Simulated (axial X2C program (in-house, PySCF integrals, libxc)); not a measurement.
# KS: from the state search to constants

Aim: find the lowest determinant of KS, scan the bond at several levels and fit the constants, once spin-free and once with spin–orbit coupling.

Method: all-electron X2C, K dyall-v3z, S dyall-v3z; program: an in-house X2C program for linear molecules on PySCF integrals.

All values are calculated.

**1. The job**

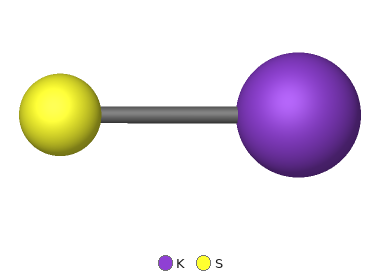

The two atoms at 2.870 Å (potassium purple, sulfur yellow).

Contents of task.json:

```json
{
 "zs": [
  19,
  16
 ],
 "q": 0,
 "bas": [
  "dyall-v3z",
  "dyall-v3z"
 ],
 "levels": [
  "PBE0",
  "HF",
  "TPSS",
  "PBE"
 ],
 "cc": false,
 "r0": 2.87,
 "npts": 10,
 "nst": 2,
 "ntry": 6,
 "opt": {
  "pick": 2
 }
}
```

Keys: zs atomic numbers; q charge; bas basis sets; levels methods (HF also brings MP2); cc coupled cluster on or off; r0 starting distance in Å; npts points asked for on the curve; nst determinants followed; ntry starts of the search; pick rank of the determinant followed.

Launch:

```bash
> python so2c.py task.json out
```

Spin-free means the one-electron spin-free X2C Hamiltonian; two-component (2c) means X2C with spin–orbit coupling and atomic mean-field two-electron Coulomb and Gaunt terms. Basis: K dyall-v3z contracted to [11s12p4d2f], S dyall-v3z contracted to [8s7p2d1f]; Gaussian nuclei, density fitting. Masses: K 38.964 u, S 31.972 u.

Notation: σ, π±, δ± give the projection m of an orbital's angular momentum (0, ±1, ±2), α and β its spin, Λ and M_S the sums; ω is the projection of a spinor's total angular momentum and Ω the sum. Logs are in hartree.

The results follow Hamiltonian by Hamiltonian and level by level.

**2. Search for the lowest determinant**

Determinants are compared with PBE0 at 2.870 Å.

Spin-free determinants:

| ΔE (eV) | state | open shells |
| --- | --- | --- |
| 0.00 | M_S = 3/2, Λ = 0 | beyond closed shells: σα, π+α, π-α |
| 0.04 | M_S = 1/2, Λ = 0 | beyond closed shells: σβ, π+α, π-α |
| 0.28 | M_S = 3/2, Λ = 1 | beyond closed shells: 2 × σα, π+α, π+β, π-α |
| 0.68 | M_S = 1/2, Λ = 1 | beyond closed shells: 2 × σα, π+α, π+β, π-β |
| -2.80 | M_S = 1/2, Λ = 1 | beyond closed shells: π+α, π+β, π-α |
| -2.55 | M_S = 1/2, Λ = 0 | beyond closed shells: σα |

Two-component determinants:

```tsv
ΔE (eV)	state	open shells
0.00	Ω = 1/2	excess of +ω over −ω: 2 × ω = -1/2, ω = 3/2
0.22	Ω = 5/2	excess of +ω over −ω: 2 × ω = 1/2, ω = 3/2
1.19	Ω = 1/2	excess of +ω over −ω: ω = 1/2
1.21	Ω = 5/2	excess of +ω over −ω: ω = -1/2, 2 × ω = 3/2
1.55	Ω = 7/2	excess of +ω over −ω: ω = 1/2, 2 × ω = 3/2
2.64	Ω = 7/2	excess of +ω over −ω: ω = -1/2, ω = 3/2, ω = 5/2
-2.86	Ω = 3/2	excess of +ω over −ω: ω = 3/2
```

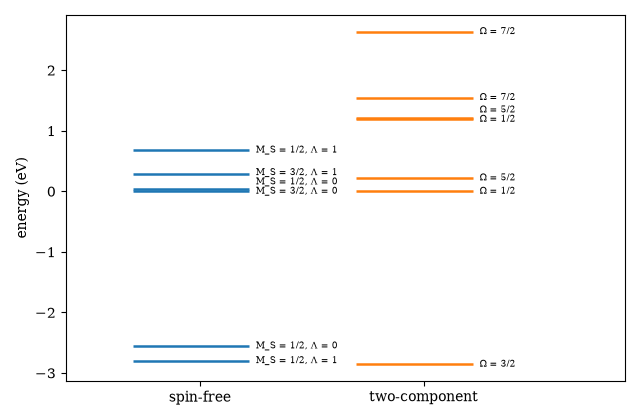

The determinants found, each set from its own lowest.

**3. PBE0, spin-free**

State followed: M_S = 3/2, Λ = 0 (beyond closed shells: σα, π+α, π-α). The scan is laid around 2.828 Å, a first estimate of the minimum, and this SCF restarts from the orbitals of the search.

Output at 2.828 Å:

```text
spin-free X2C-1e  PBE0
basis functions 127  fitting functions 649  grid points 5085
iter        total energy     max residual
   1      -1001.107939114     2.09e-01
   2      -1001.134147736     9.96e-04
   3      -1001.134182242     4.21e-04
   4      -1001.134188083     1.42e-04
   5      -1001.134188644     1.95e-05
   6      -1001.134188659     4.91e-06
   7      -1001.134188661     1.49e-06
converged
one-electron -1491.53124687  Coulomb 492.62233064  exact exchange -14.50186909  xc functional -44.60808231  nuclear repulsion 56.88467897
```

Along the bond, energies from the lowest point:

```csv
R (Å),E (eV),μ (D),HOMO (eV),LUMO (eV),iterations
2.460,1.2083,1.90,-2.71,-5.65,9
2.574,0.8106,2.09,-2.71,-5.57,9
2.658,0.5949,2.19,-2.71,-5.51,8
2.743,0.4319,2.26,-2.71,-5.46,8
2.828,0.3098,2.30,-2.71,-5.40,7
2.927,0.2061,2.32,-2.72,-5.33,9
3.026,0.1333,2.31,-2.73,-5.27,9
3.153,0.0716,2.26,-2.74,-5.18,9
3.309,0.0281,2.15,-2.76,-5.09,9
3.535,0.0000,1.93,-2.79,-4.95,9
```

Dipoles are positive if S is the positive end.

No constants are quoted: the lowest point is the long end of the scan.

**4. HF, spin-free**

The SCF at the reference distance of 2.828 Å:

```text
spin-free X2C-1e  HF
basis functions 127  fitting functions 649  grid points 5085
iter        total energy     max residual
   1      -1000.031713630     1.38e-01
   2      -1000.044122522     4.11e-03
   3      -1000.044547365     1.29e-03
   4      -1000.044637567     4.48e-04
   5      -1000.044666826     2.75e-04
   6      -1000.044678524     1.62e-04
   7      -1000.044682354     5.45e-05
   8      -1000.044682735     1.28e-05
   9      -1000.044682767     4.57e-06
  10      -1000.044682770     1.26e-06
  11      -1000.044682770     2.37e-07
converged
one-electron -1491.01599968  Coulomb 492.13535119  exact exchange -58.04871325  xc functional 0.00000000  nuclear repulsion 56.88467897
```

No constants are quoted: the lowest point is the long end of the scan.

**5. TPSS, spin-free**

Output at 2.828 Å:

```text
spin-free X2C-1e  TPSS
basis functions 127  fitting functions 649  grid points 5085
iter        total energy     max residual
   1      -1001.478448700     1.41e-02
   2      -1001.479165944     5.50e-04
   3      -1001.479176551     1.46e-04
   4      -1001.479177492     5.86e-05
   5      -1001.479177660     2.04e-05
   6      -1001.479177682     6.13e-06
   7      -1001.479177683     1.32e-06
converged
one-electron -1491.47643571  Coulomb 492.56484057  exact exchange 0.00000000  xc functional -59.45226150  nuclear repulsion 56.88467897
```

No constants are quoted: the lowest point is the long end of the scan.

**6. PBE, spin-free**

Output at 2.828 Å:

```text
spin-free X2C-1e  PBE
basis functions 127  fitting functions 649  grid points 5085
iter        total energy     max residual
   1      -1001.061569311     4.70e-02
   2      -1001.063332622     7.25e-04
   3      -1001.063340371     5.52e-04
   4      -1001.063342522     7.03e-05
   5      -1001.063342714     2.43e-05
   6      -1001.063342737     8.68e-06
   7      -1001.063342740     2.30e-06
   8      -1001.063342740     6.03e-07
converged
one-electron -1491.51267128  Coulomb 492.58609602  exact exchange 0.00000000  xc functional -59.02144644  nuclear repulsion 56.88467897
```

No constants are quoted: the lowest point is the long end of the scan.

**7. Correlated methods, spin-free**

Correlated methods: 15 electrons correlated (frozen shells, counted by type: K 2 s, 1 p; S 2 s, 1 p), 195 virtual spinors in MP2.

MP2: No constants are quoted: the lowest point is the long end of the scan.

**8. A higher determinant, spin-free**

State: M_S = 1/2, Λ = 0 (beyond closed shells: σβ, π+α, π-α).

Output at the reference distance:

```text
spin-free X2C-1e  PBE0
basis functions 127  fitting functions 649  grid points 5085
iter        total energy     max residual
   1      -1001.106373879     1.96e-01
   2      -1001.132653394     1.03e-03
   3      -1001.132687588     4.17e-04
   4      -1001.132693283     1.39e-04
   5      -1001.132693831     1.89e-05
   6      -1001.132693848     5.51e-06
   7      -1001.132693850     1.79e-06
   8      -1001.132693850     2.45e-07
converged
one-electron -1491.50382657  Coulomb 492.59632942  exact exchange -14.50189832  xc functional -44.60797735  nuclear repulsion 56.88467897
```

```csv
R (Å),E above the lowest PBE0 point (eV)
2.460,1.260
2.574,0.859
2.658,0.640
2.743,0.475
2.828,0.350
2.927,0.244
3.026,0.170
3.153,0.105
3.309,0.059
```

No constants are quoted: the lowest point is the long end of the scan.

**9. The spin-free curves together**

Energy (eV) of the followed determinant, spin-free, from each level's lowest point:

```csv
R (Å),PBE0,HF,MP2,TPSS,PBE
2.460,1.208,1.494,1.238,1.226,1.201
2.574,0.811,1.021,0.826,0.824,0.809
2.658,0.595,0.761,0.603,0.606,0.596
2.743,0.432,0.562,0.436,0.441,0.435
2.828,0.310,0.411,0.310,0.317,0.313
2.927,0.206,0.281,0.205,0.212,0.210
3.026,0.133,0.187,0.131,0.138,0.136
3.153,0.072,0.105,0.070,0.075,0.074
3.309,0.028,0.045,0.027,0.030,0.029
3.535,0.000,0.000,0.000,0.000,0.000
```

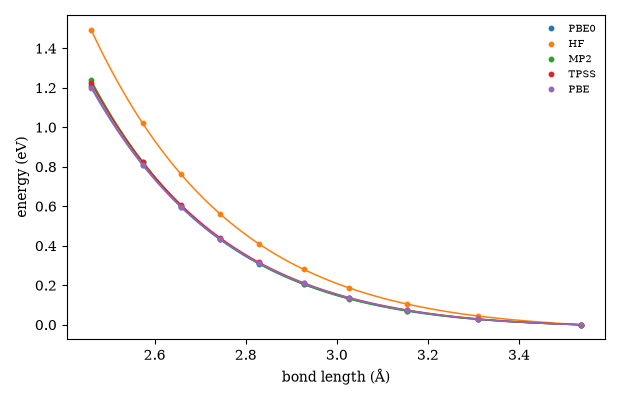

Curves of the followed state, spin-free, each from its own lowest point.

**10. PBE0, 2c**

State followed: Ω = 1/2 (excess of +ω over −ω: 2 × ω = -1/2, ω = 3/2). The scan is laid around 2.828 Å, a first estimate of the minimum, and this SCF restarts from the orbitals of the search.

The SCF at the reference distance of 2.828 Å:

```text
two-component X2C + atomic mean field  PBE0
basis functions 127  fitting functions 649  grid points 5085
iter        total energy     max residual
   1      -1000.934118868     1.96e-01
   2      -1000.960406453     1.03e-03
   3      -1000.960440647     4.18e-04
   4      -1000.960446360     1.40e-04
   5      -1000.960446909     1.89e-05
   6      -1000.960446926     5.52e-06
   7      -1000.960446928     1.79e-06
   8      -1000.960446929     4.58e-07
converged
one-electron -1491.05238290  Coulomb 492.47663944  exact exchange -14.49835726  xc functional -44.59694315  nuclear repulsion 56.88467897  atomic mean-field constant -0.17408203
```

Along the bond, energies from the lowest point:

```csv
R (Å),E (eV),μ (D),HOMO (eV),LUMO (eV),iterations
2.460,1.2343,2.51,-2.67,-5.77,12
2.574,0.8323,2.67,-2.67,-5.69,11
2.658,0.6137,2.75,-2.67,-5.63,9
2.743,0.4482,2.80,-2.67,-5.57,9
2.828,0.3239,2.82,-2.68,-5.51,8
2.927,0.2178,2.82,-2.68,-5.44,9
3.026,0.1429,2.78,-2.69,-5.37,8
3.153,0.0786,2.70,-2.71,-5.28,9
3.309,0.0322,2.56,-2.73,-5.18,9
3.535,0.0000,2.30,-2.76,-5.04,9
```

Dipoles are positive if S is the positive end.

No constants are quoted: the lowest point is the long end of the scan.

**11. HF, 2c**

The SCF at the reference distance of 2.828 Å:

```text
two-component X2C + atomic mean field  HF
basis functions 127  fitting functions 649  grid points 5085
iter        total energy     max residual
   1       -999.858575548     1.38e-01
   2       -999.871059231     4.35e-03
   3       -999.871492484     1.38e-03
   4       -999.871585883     5.11e-04
   5       -999.871617477     3.21e-04
   6       -999.871631772     1.67e-04
   7       -999.871638949     1.54e-04
   8       -999.871642250     1.43e-04
   9       -999.871647004     1.24e-04
  10       -999.871654418     8.79e-05
  11       -999.871661188     2.56e-05
  12       -999.871661831     6.34e-06
  13       -999.871661843     1.53e-06
  14       -999.871661844     6.11e-07
converged
one-electron -1490.52918854  Coulomb 491.98187961  exact exchange -58.03494986  xc functional 0.00000000  nuclear repulsion 56.88467897  atomic mean-field constant -0.17408203
```

No constants are quoted: the lowest point is the long end of the scan.

**12. TPSS, 2c**

Output at 2.828 Å:

```text
two-component X2C + atomic mean field  TPSS
basis functions 127  fitting functions 649  grid points 5085
iter        total energy     max residual
   1      -1001.304824749     1.43e-02
   2      -1001.305569336     5.51e-04
   3      -1001.305581417     1.65e-04
   4      -1001.305582513     6.45e-05
   5      -1001.305582717     2.37e-05
   6      -1001.305582745     7.94e-06
   7      -1001.305582748     2.32e-06
   8      -1001.305582748     3.53e-07
converged
one-electron -1490.99645167  Coulomb 492.41779700  exact exchange 0.00000000  xc functional -59.43752501  nuclear repulsion 56.88467897  atomic mean-field constant -0.17408203
```

No constants are quoted: the lowest point is the long end of the scan.

**13. PBE, 2c**

The SCF at the reference distance of 2.828 Å:

```text
two-component X2C + atomic mean field  PBE
basis functions 127  fitting functions 649  grid points 5085
iter        total energy     max residual
   1      -1000.887481656     4.71e-02
   2      -1000.889240527     7.29e-04
   3      -1000.889248154     5.85e-04
   4      -1000.889250799     7.77e-05
   5      -1000.889251013     1.72e-05
   6      -1000.889251036     8.54e-06
   7      -1000.889251040     2.19e-06
   8      -1000.889251040     6.27e-07
converged
one-electron -1491.03580270  Coulomb 492.44234107  exact exchange 0.00000000  xc functional -59.00638635  nuclear repulsion 56.88467897  atomic mean-field constant -0.17408203
```

No constants are quoted: the lowest point is the long end of the scan.

**14. Correlated methods, 2c**

Correlated methods: 15 electrons correlated (frozen shells, counted by type: K 2 s, 1 p; S 2 s, 1 p), 195 virtual spinors in MP2.

MP2: No constants are quoted: the lowest point is the long end of the scan.

**15. A higher determinant, 2c**

State: Ω = 5/2 (excess of +ω over −ω: 2 × ω = 1/2, ω = 3/2).

Output at the reference distance:

```text
two-component X2C + atomic mean field  PBE0
basis functions 127  fitting functions 649  grid points 5085
iter        total energy     max residual
   1      -1000.928058621     2.06e-01
   2      -1000.952754781     1.01e-03
   3      -1000.952782567     4.91e-04
   4      -1000.952790633     1.46e-04
   5      -1000.952791368     2.17e-05
   6      -1000.952791386     4.44e-06
   7      -1000.952791388     1.31e-06
converged
one-electron -1490.80921722  Coulomb 492.21778493  exact exchange -14.49252800  xc functional -44.57942805  nuclear repulsion 56.88467897  atomic mean-field constant -0.17408203
```

```csv
R (Å),E above the lowest PBE0 point (eV)
2.460,1.153
2.574,0.886
2.658,0.738
2.743,0.622
2.828,0.532
2.927,0.451
3.026,0.388
3.153,0.327
3.309,0.272
```

No constants are quoted: the lowest point is the long end of the scan.

**16. The 2c curves together**

Energy (eV) of the followed determinant, 2c, from each level's lowest point:

```csv
R (Å),PBE0,HF,MP2,TPSS,PBE
2.460,1.234,1.512,1.285,1.244,1.230
2.574,0.832,1.039,0.858,0.839,0.834
2.658,0.614,0.777,0.629,0.619,0.618
2.743,0.448,0.576,0.458,0.453,0.453
2.828,0.324,0.423,0.329,0.327,0.329
2.927,0.218,0.291,0.220,0.221,0.223
3.026,0.143,0.196,0.144,0.145,0.147
3.153,0.079,0.112,0.079,0.081,0.082
3.309,0.032,0.048,0.032,0.033,0.034
3.535,0.000,0.000,0.000,0.000,0.000
```

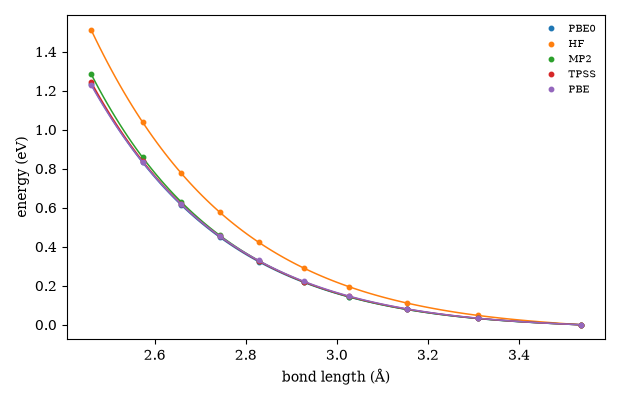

Curves of the followed state, 2c, each from its own lowest point.

The whole job took 57 s on 1 thread, shared host.

**17. Results**

No curve gave constants.

**Reading.** One setting of the input is poor: an excited determinant was followed (a lower determinant stands in the search). The numbers above are not properties of KS; the cure is to run again with the usual setting.
